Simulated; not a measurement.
**CH5FOSn (SMILES C[OH+][SnH-][F]): density, localisation and related maps**

Input

```
crystal:
  periodic: [false, false, false]
  atoms:
    - symbol: C
      position_ang: [-1.233213, -0.188976, -0.595175]
    - symbol: F
      position_ang: [1.038406, -0.271047, -3.284490]
    - symbol: O
      position_ang: [0.124533, -0.412716, -0.964660]
    - symbol: Sn
      position_ang: [1.520727, 1.232395, -1.990857]
    - symbol: H
      position_ang: [-1.767199, 0.407550, -1.353462]
    - symbol: H
      position_ang: [-1.236906, 0.361048, 0.355947]
    - symbol: H
      position_ang: [-1.750501, -1.150715, -0.445262]
    - symbol: H
      position_ang: [0.179274, -0.818664, -1.864956]
    - symbol: H
      position_ang: [-0.008727, 2.151154, -2.303845]
basis:
  gaussian: {orbitals: def2-TZVPD}
hamiltonian: {xc: pbe0}
output: {forces: true, orbitals: {seedname: orbitals}}
```

Launched as:

```sh
dft run input.yaml --threads 1 --pin off --max-ram 2610MiB --events-out events.jsonl --progress --plain --runs-dir runs
```

Geometry: B3LYP-D3(BJ)/def2-SVP; core potentials replace the inner electrons of Sn.

Theory: isolated molecule in a Gaussian basis; Kohn-Sham density functional theory, functional PBE0.

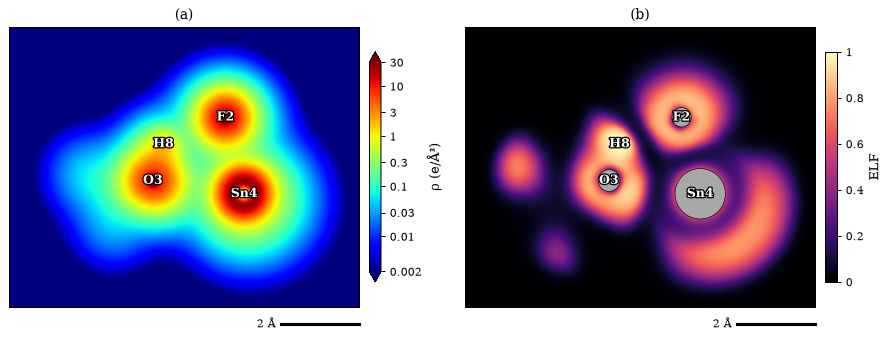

Figure 1. (a) electron density; (b) electron localisation function on the plane of atoms Sn4, O3 and H8. Grey discs cover the atomic cores in the ELF map.

Question: Interpret the plot.

Answer:
- The section cuts through F, O, Sn and H sites.
- Sn–F (2.04 Å): ρ is about 0.62 e/Å³ halfway; the ELF is about 0.15 at the midpoint.
- Sn–O (2.39 Å): ρ is about 0.31 e/Å³ halfway; the ELF is about 0.15 at the midpoint.
- O–H (0.99 Å): ρ at the midpoint is about 3.7 e/Å³; the ELF climbs to about 1 towards the hydrogen, as it does in any bond to H (an ordinary covalent bond to hydrogen).
- The ELF also peaks beside F2, away from the bonds: lone-pair regions.

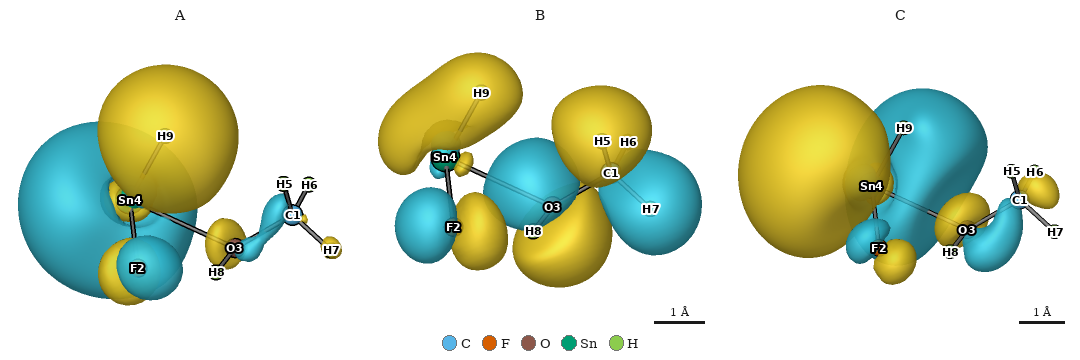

Figure 2. Three frontier orbitals at ±0.06 Å⁻³ᐟ² (yellow and cyan are the two phases), in no order.

Question: Order the three orbitals by energy and name them.

Answer: B is the HOMO−1 (−9.13 eV). It lies mainly on O3 (about 50 %), C1 (about 15 %), F2 (about 10 %), Sn4 (about 5 %), H5 (about 5 %) and H7 (about 5 %). A is the HOMO (−6.65 eV). By Hirshfeld shares it lies mainly on Sn4 (about 65 %) and H9 (about 25 %). C is the LUMO (−1.67 eV). It lies mainly on Sn4 (about 85 %).

Question: What is the HOMO–LUMO gap?

Answer: 4.98 eV between the orbital energies.

The run behind this (9 atoms in its input) took 33 s (wall time) on one thread of AMD EPYC (Zen 3). The host was shared with other jobs. The program was a development build.
